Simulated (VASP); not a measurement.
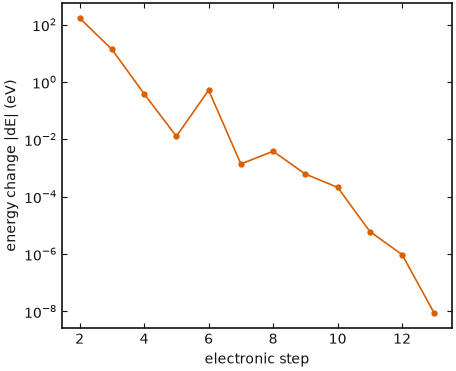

The plot shows the electronic steps of a calculation: energy change |dE|.

PbS (2 atoms in the cell), run with VASP.

INCAR
```
SIGMA = 0.020000
EDIFF = 1.00e-07
GGA = PE
PREC = Accurate
IBRION = -1
ISIF = 2
ISMEAR = -1
NBANDS = 17
NSW = 0
LASPH = .TRUE.
LCHARG = .FALSE.
LWAVE = .FALSE.
LREAL = .FALSE.
NELMIN = 8
ENCUT = 700
NELM = 72
```

KPOINTS
```
KPOINTS created by Atomic Simulation Environment
0
Gamma
8 8 8
0 0 0
```

POSCAR
```
Pb S
 1.0000000000000000
    -0.0409198569000000    2.9761851461000002    2.9761851461000002
     2.9761851461000002   -0.0409198569000000    2.9761851461000002
     2.9761851461000002    2.9761851461000002   -0.0409198569000000
 Pb  S
   1   1
Cartesian
  0.0000000000000000  0.0000000000000000  0.0000000000000000
  2.9557252176500004  2.9557252176500004  2.9557252176500000
```

### Did the calculation converge?

The run converged; it took 13 steps. The energy change falls unevenly and jumps up by a factor of two or more twice on the way down, most sharply at step 6 (by a factor of about 40). The jump at step 6 comes where the charge density, held fixed for the first 5 steps, starts to be updated.

Timing: the VASP run behind this (2 atoms in its input) took 60 s of wall time on one MPI rank of Intel Xeon Platinum 8488C. The command was `mpirun -np 1 vasp_std`. The host was shared with other jobs, which can slow a run.
